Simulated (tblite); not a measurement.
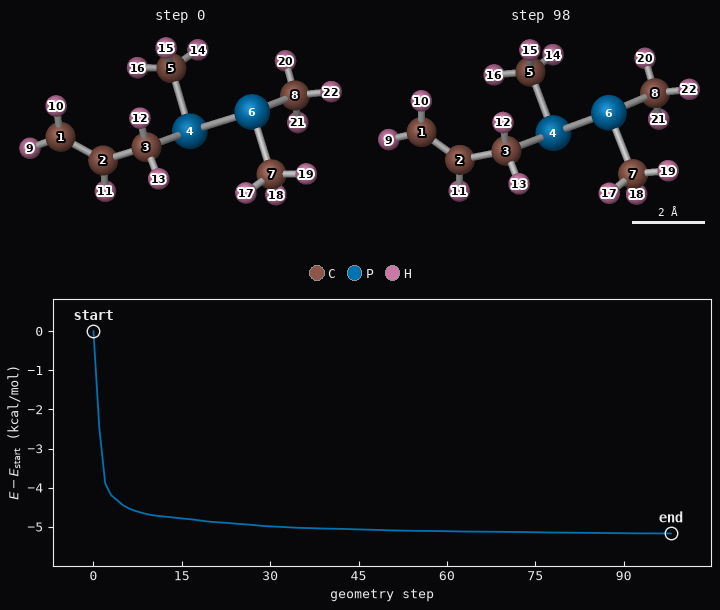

First and last geometry of a relaxation of C₆H₁₄P₂, with the history of the run. The picture is a ball-and-stick view, seen at a tilt.

Theory: tblite, GFN2-xTB geometry optimisation, gas phase. 

### What do the curves and the structures tell?

It converged. The energy falls by 5.17 kcal/mol in 98 geometry steps. H14 moves most after the best rigid fit: 0.28 Å. Largest moves by element: H 0.28 Å, C 0.14 Å, P 0.12 Å. Among the contacts that change: P4–P6 2.297 → 2.201 Å, C3–P4 1.838 → 1.879 Å, C1–C2 1.358 → 1.321 Å, P6–C8 1.823 → 1.855 Å. Bond angles that change, for instance: C2–C3–P4 101.7° → 109.6°, P4–C3–H13 111.0° → 107.0°, P4–C3–H12 113.2° → 109.3°.

| step | E − E(0), kcal/mol |
| --- | --- |
| 0 | 0.00 |
| 1 | -2.48 |
| 2 | -3.90 |
| 3 | -4.19 |
| 4 | -4.32 |
| 5 | -4.45 |
| 6 | -4.53 |
| 7 | -4.59 |
| 8 | -4.63 |
| 9 | -4.67 |
| 10 | -4.70 |
| 15 | -4.79 |
| 19 | -4.86 |
| 24 | -4.92 |
| 29 | -4.98 |
| 33 | -5.01 |
| 38 | -5.04 |
| 42 | -5.05 |
| 47 | -5.07 |
| 52 | -5.10 |
| 56 | -5.11 |
| 61 | -5.12 |
| 66 | -5.12 |
| 70 | -5.13 |
| 75 | -5.14 |
| 79 | -5.15 |
| 84 | -5.15 |
| 89 | -5.16 |
| 93 | -5.17 |
| 98 | -5.17 |

Timing: the GFN2-xTB geometry optimisation behind this (22 atoms in its input) took 0.86 s (wall time) on one thread of Arm Neoverse V1, with a peak memory of 0.18 GiB. The host was shared with other jobs.
